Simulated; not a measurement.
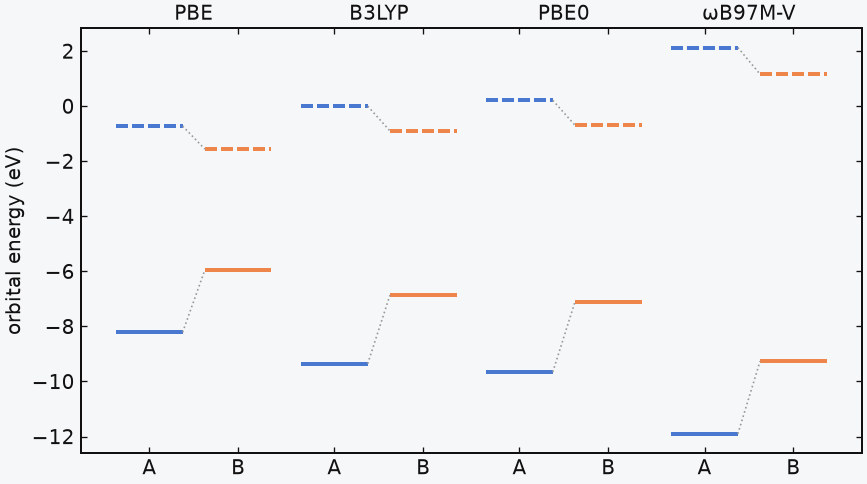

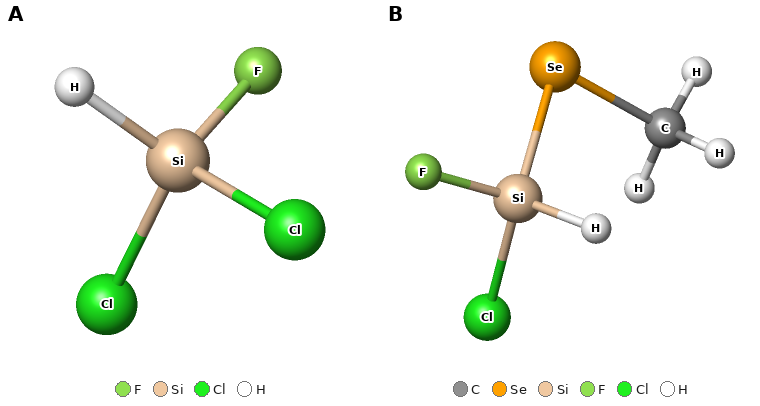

One change: A, SiHCl₂F (SMILES F[SiH](Cl)Cl), becomes B, CH₄ClFSeSi (SMILES C[Se][Si@@H](F)Cl). Cl on Si is replaced by CH₃Se (bound through Se). HOMO (solid) and LUMO (dashed) computed in def2-TZVPP at PBE0-D4/def2-TZVP geometries, both minima by their frequencies, gas phase. Empty levels above zero depend strongly on the basis.

Question: What does the change do to HOMO and LUMO?

Answer: PBE: the HOMO rises by 2.26 eV, the LUMO falls by 0.84 eV, and the separation goes from 7.49 to 4.39 eV. B3LYP: the HOMO rises by 2.49 eV, the LUMO falls by 0.90 eV, and the separation goes from 9.36 to 5.97 eV. PBE0: the HOMO rises by 2.55 eV, the LUMO falls by 0.90 eV, and the separation goes from 9.87 to 6.42 eV. ωB97M-V: the HOMO rises by 2.64 eV, the LUMO falls by 0.97 eV, and the separation goes from 14.03 to 10.42 eV.

Question: Do the functionals agree on the effect?

Answer: They agree on the direction for both levels; the HOMO shift lies between 2.26 and 2.64 eV and the LUMO shift between −0.97 and −0.84 eV, while the separations themselves differ by up to 6.5 eV between functionals.

Note: one conformer of each flexible molecule.
